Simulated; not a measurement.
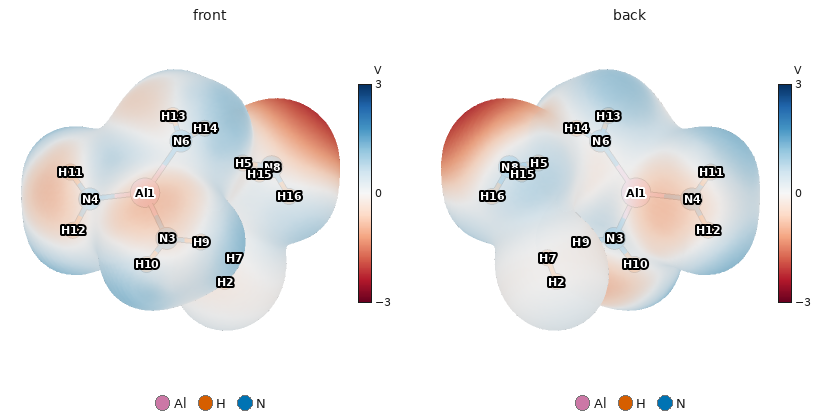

AlH6N3···H2···NH3. The electrostatic potential painted on the density surface at 0.001 e/bohr³, seen from the front and from behind; the colour scale runs from red (negative) to blue (positive).

These are results of RKS B3LYP/6-31G*, not measurements.

```yaml
atoms:
  - { symbol: Al, position_ang: [-1.1468, -0.5814, -0.7672] }
  - { symbol: H, position_ang: [3.3762, 0.3342, -0.4638] }
  - { symbol: N, position_ang: [-0.5557, -2.2505, -0.5629] }
  - { symbol: N, position_ang: [-1.2765, 0.1476, -2.3896] }
  - { symbol: H, position_ang: [0.4385, 0.9833, 1.6952] }
  - { symbol: N, position_ang: [-1.5474, 0.3895, 0.6873] }
  - { symbol: H, position_ang: [2.9084, 0.5284, 0.0813] }
  - { symbol: N, position_ang: [1.2199, 1.3353, 2.2562] }
  - { symbol: H, position_ang: [-0.2074, -2.6440, 0.3014] }
  - { symbol: H, position_ang: [-0.5202, -2.9421, -1.3003] }
  - { symbol: H, position_ang: [-1.8395, 0.9547, -2.6235] }
  - { symbol: H, position_ang: [-0.7907, -0.1882, -3.2111] }
  - { symbol: H, position_ang: [-1.7814, 1.3747, 0.6601] }
  - { symbol: H, position_ang: [-1.8559, -0.0065, 1.5669] }
  - { symbol: H, position_ang: [1.7176, 2.0104, 1.6773] }
  - { symbol: H, position_ang: [1.8607, 0.5545, 2.3928] }
```

### Describe the electrostatic potential map.

The most negative region (about −2.1 V, or −48 kcal/mol for a unit charge) lies over N8, the most positive (about +1.1 V, or +25 kcal/mol for a unit charge) over the H atoms. N8 is a likely acceptor of a hydrogen bond.

Run time: the B3LYP/6-31G* relaxation behind this (16 atoms in its input) took 48 s of wall time on 2 threads of Arm Neoverse V2, with a peak memory of 0.23 GiB. Command: `dft run input.yaml --threads 2 --pin off --max-ram 3072MiB --backend cpu --events-out ev --progress --plain --runs-dir out`. The host was shared, and the program was a development build.
